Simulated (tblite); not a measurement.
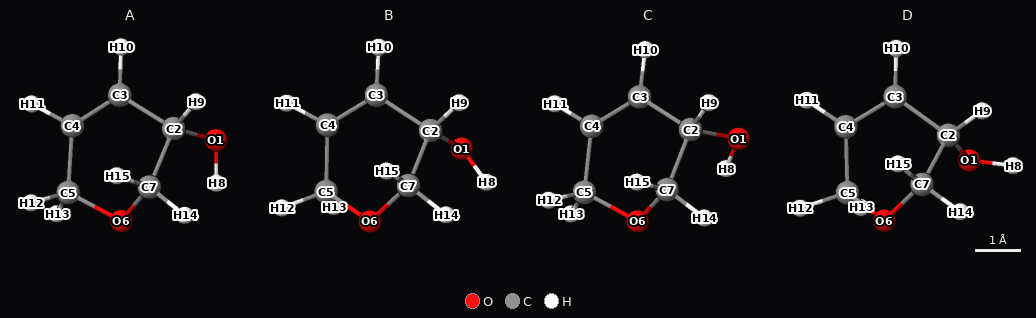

4 geometries from one relaxation of C5H8O2, in shuffled order. The picture is a ball-and-stick view, seen at a tilt.

Theory: tblite 0.8.0, GFN2-xTB geometry optimisation, gas phase. 

Put them in the order of the run, from the start to the converged end.

Answer. D, B, A, C. They are steps 0, 32, 49, 79, at +14.8 kcal/mol, +5.93 kcal/mol, +2.95 kcal/mol relative to the last. The atom that moves furthest after the best rigid fit is O1 (0.95 Å). By element the largest moves are O 0.95 Å, H 0.72 Å, C 0.28 Å. Some distances before and after: C5–O6 1.365 → 1.410 Å, O1–C2 1.375 → 1.413 Å, C7–H15 1.136 → 1.099 Å, C7–H14 1.115 → 1.092 Å. Among the angles between lasting bonds that change: O1–C2–H9 114.9° → 105.6°, C5–C4–H11 124.1° → 115.7°, C2–C3–C4 114.9° → 120.9°. Groups turn about O1–C2 by about 145°, C5–O6 by about 55°, C4–C5 by about 45°. After 79 geometry steps the energy has fallen by 14.8 kcal/mol.
